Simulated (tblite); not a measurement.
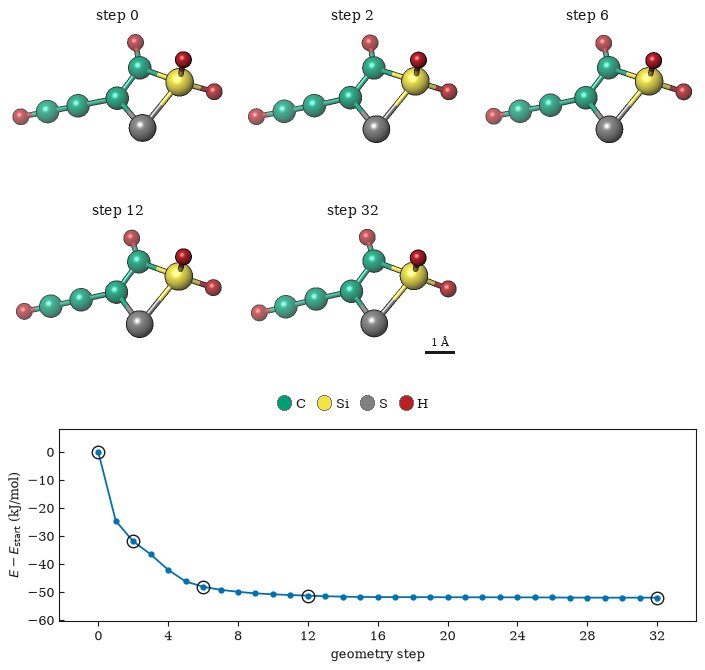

Frames of a relaxation of C4H4SSi, marked on the history of the run. A ball-and-stick model, seen at a tilt.

All numbers below come from GFN2-xTB geometry optimisation, gas phase in tblite 0.8.0. 

> What happens along the run?

The atom that moves furthest after the best rigid fit is an H atom (0.16 Å). Largest moves by element: H 0.16 Å, C 0.14 Å, S 0.13 Å, Si 0.06 Å. Near-neighbour distances that change, for instance: C–C 1.543 → 1.397 Å, S–Si 2.108 → 2.217 Å, H–Si 1.486 → 1.454 Å, C–H 1.100 → 1.077 Å. Among the angles between lasting bonds that change: Si–C–H 130.7° → 136.5°, C–C–S 126.8° → 121.4°, C–C–H 129.5° → 124.7°. After 32 geometry steps the energy has fallen by 51.9 kJ/mol. From step 0 to 2: a C atom moves most (0.08 Å), energy −31.9 kJ/mol. From step 2 to 6: an H atom moves most (0.09 Å), energy −16.2 kJ/mol. From step 6 to 12: an H atom moves most (0.08 Å), energy −3.18 kJ/mol. From step 12 to 32: an H atom moves most (0.06 Å), energy −0.73 kJ/mol.

```json
{"step": "0", "E − E(0), kJ/mol": "0.00"}
{"step": "1", "E − E(0), kJ/mol": "-24.55"}
{"step": "2", "E − E(0), kJ/mol": "-31.87"}
{"step": "3", "E − E(0), kJ/mol": "-36.48"}
{"step": "4", "E − E(0), kJ/mol": "-42.02"}
{"step": "5", "E − E(0), kJ/mol": "-46.17"}
{"step": "6", "E − E(0), kJ/mol": "-48.04"}
{"step": "7", "E − E(0), kJ/mol": "-49.13"}
{"step": "8", "E − E(0), kJ/mol": "-49.86"}
{"step": "9", "E − E(0), kJ/mol": "-50.41"}
{"step": "10", "E − E(0), kJ/mol": "-50.75"}
{"step": "11", "E − E(0), kJ/mol": "-51.01"}
{"step": "12", "E − E(0), kJ/mol": "-51.22"}
{"step": "13", "E − E(0), kJ/mol": "-51.43"}
{"step": "15", "E − E(0), kJ/mol": "-51.69"}
{"step": "16", "E − E(0), kJ/mol": "-51.73"}
{"step": "17", "E − E(0), kJ/mol": "-51.75"}
{"step": "18", "E − E(0), kJ/mol": "-51.76"}
{"step": "19", "E − E(0), kJ/mol": "-51.78"}
{"step": "20", "E − E(0), kJ/mol": "-51.79"}
{"step": "22", "E − E(0), kJ/mol": "-51.81"}
{"step": "23", "E − E(0), kJ/mol": "-51.82"}
{"step": "24", "E − E(0), kJ/mol": "-51.83"}
{"step": "25", "E − E(0), kJ/mol": "-51.85"}
{"step": "26", "E − E(0), kJ/mol": "-51.88"}
{"step": "27", "E − E(0), kJ/mol": "-51.91"}
{"step": "29", "E − E(0), kJ/mol": "-51.94"}
{"step": "30", "E − E(0), kJ/mol": "-51.94"}
{"step": "31", "E − E(0), kJ/mol": "-51.95"}
{"step": "32", "E − E(0), kJ/mol": "-51.95"}
```

The GFN2-xTB geometry optimisation behind this (10 atoms in its input) took 0.29 s of wall time on one thread of Arm Neoverse N1, with a peak memory of 0.18 GiB. The host was shared with other jobs, which can slow a run.
